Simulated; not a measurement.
## CH5BrOSn: one change and its effect

System: CH5BrOSn.
Method of run A: RKS PBE0-D4/def2-TZVPP.

The geometry comes from this level: PBE0-D4/def2-TZVP. Text and figures count atoms from 1; the logs count them from 0 in places.

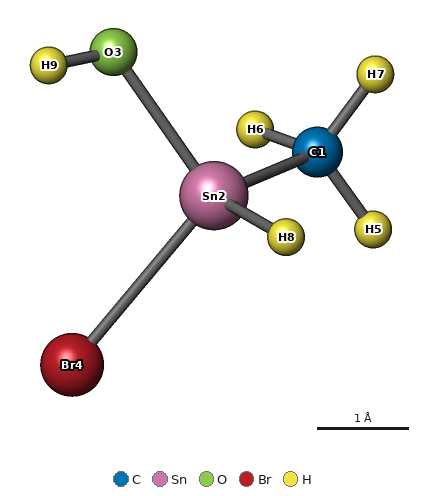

**Figure 1.** The structure (ball-and-stick view, seen at a tilt; atoms are numbered from 1 in the order of the input). Sticks mark near contacts.

## The input, run A
```yaml
crystal:
  periodic: [false, false, false]
  atoms:
    - {symbol: C, position_ang: [0.365817, 1.204804, -0.778557]}
    - {symbol: Sn, position_ang: [-0.080748, -0.712345, -0.005395]}
    - {symbol: O, position_ang: [0.345730, -0.595998, 1.902307]}
    - {symbol: Br, position_ang: [-2.531438, -1.123653, -0.163546]}
    - {symbol: H, position_ang: [0.105875, 1.250019, -1.835242]}
    - {symbol: H, position_ang: [-0.217095, 1.939442, -0.224797]}
    - {symbol: H, position_ang: [1.428941, 1.408113, -0.650022]}
    - {symbol: H, position_ang: [0.666760, -2.088729, -0.683269]}
    - {symbol: H, position_ang: [0.004656, -1.327953, 2.421520]}
basis:
  gaussian: {orbitals: def2-TZVPP}
hamiltonian: {xc: pbe0, dispersion: d4}
output: {orbitals: {seedname: orbitals}}
```

Hardware: 4 CPU threads, shared host.

## Output (run A)
```
Functional definition: PBE0
  parameter a = 0.25
  parameter kappa = 0.804
  parameter beta = 0.06672455060314922
  exchange = (1 - a)*pbe_x(kappa = kappa, mu = beta*pi^2/3) + a*exact_x
  correlation = pbe_c(beta = beta)
1500 factors; their error is unknown
mean field evaluation 1: about -79024.2224 eV, gradient 7.4e1 eV
mean field evaluation 2: about -78998.1085 eV, gradient 1.3e2 eV
mean field evaluation 4: about -79034.5295 eV, gradient 8.6e0 eV
mean field evaluation 8: about -79034.6859 eV, gradient 1.3e-1 eV
mean field evaluation 16: about -79035.1925 eV, gradient 3.8e-4 eV
mean field -79035.19245150 eV, -2904.4897506152 hartree, gradient 7.6e-5 eV, S^2 0.000000; 0 other end points of the search recorded, 0 dependent functions left out
reference -79035.19248520 eV, -2904.4897518536 hartree; 38, 38 occupied and 192, 192 virtual orbitals, 1500 factors
Total energy: -79035.36190317 eV, -2904.4959778490 hartree
```

The input of run B differs as follows (lines with − go, lines with + come):
```diff
-  gaussian: {orbitals: def2-TZVPP}
+  gaussian: {orbitals: def2-SVP}
```

Predict how the results change.

The total energy of run B is 295.7 kcal/mol higher, which measures the change of settings and not a stability. The HOMO goes from −8.10 to −7.95 eV. The LUMO goes from −0.78 to −0.51 eV. The basis functions go from 230 to 111.

## Output (run B)
```
Functional definition: PBE0
  parameter a = 0.25
  parameter kappa = 0.804
  parameter beta = 0.06672455060314922
  exchange = (1 - a)*pbe_x(kappa = kappa, mu = beta*pi^2/3) + a*exact_x
  correlation = pbe_c(beta = beta)
1180 factors; integrals over basis functions are off by at most 1.2e-3 eV
mean field evaluation 1: about -79013.8457 eV, gradient 6.4e1 eV
mean field evaluation 2: about -78993.3757 eV, gradient 1.2e2 eV
mean field evaluation 4: about -79022.1813 eV, gradient 6.7e0 eV
mean field evaluation 8: about -79022.3700 eV, gradient 4.5e-1 eV
mean field evaluation 16: about -79022.3703 eV, gradient 2.7e-5 eV
mean field -79022.37032287 eV, -2904.0185460790 hartree, gradient 2.8e-5 eV, S^2 0.000000; 0 other end points of the search recorded, 0 dependent functions left out
reference -79022.37035264 eV, -2904.0185471732 hartree; 38, 38 occupied and 73, 73 virtual orbitals, 1180 factors
Total energy: -79022.53977061 eV, -2904.0247731685 hartree
```

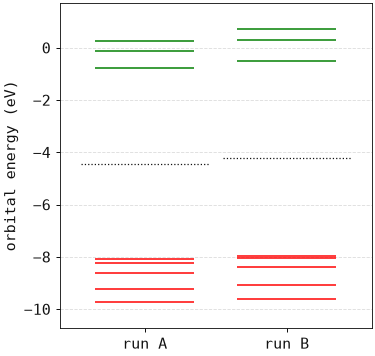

**Figure 2.** The five highest filled and three lowest empty orbital energies of the two runs; the dotted lines part filled from empty levels. The HOMO–LUMO gap is 7.32 eV in run A and 7.44 eV in run B.

## The two runs side by side

```csv
quantity,run A,run B
outcome,converged,converged
total energy (hartree),−2904.495978,−2904.024773
HOMO (eV),−8.10,−7.95
LUMO (eV),−0.78,−0.51
basis functions,230,111
wall time (shared host),3.3 s,1.4 s
```
